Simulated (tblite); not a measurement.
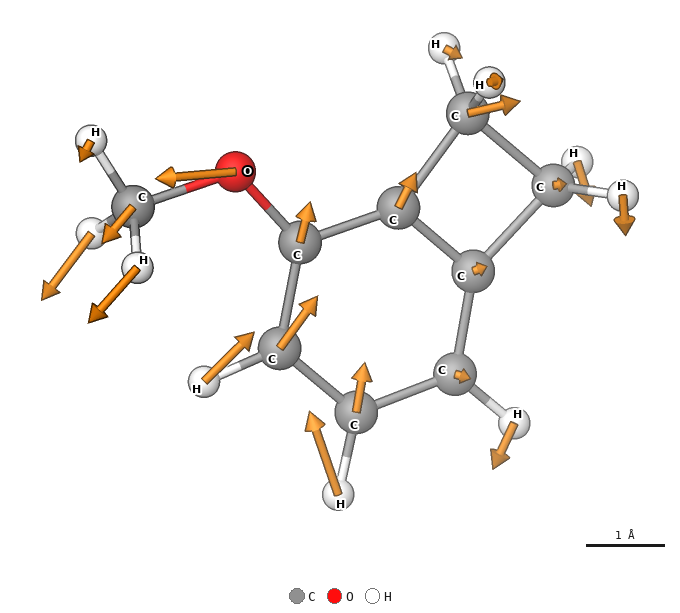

A relaxation of C9H10O. The starting structure is drawn; orange arrows show the displacements, magnified 20 times. The two geometries are superimposed by the best rigid fit.

Style: ball-and-stick. Shown at a tilt.

Computed with tblite, GFN2-xTB geometry optimisation, gas phase. 

**Describe the change and its energy.**

After 29 geometry steps the energy has fallen by 1.88 kcal/mol. The largest move after the best rigid fit is that of an H atom, 0.060 Å. By element the largest moves are H 0.060 Å, O 0.056 Å, C 0.042 Å. Among the contacts that change: C–O 1.432 → 1.406 Å, C–O 1.341 → 1.363 Å, C–H 1.098 → 1.081 Å, C–C 1.570 → 1.555 Å. Bond angles that change, for instance: O–C–C 116.3° → 119.3°, O–C–H 107.8° → 105.7°, O–C–C 127.8° → 125.8°. Cost: 0.26 s on 1 thread of Intel(R) Xeon(R) Platinum 8559C, with other jobs on the host.
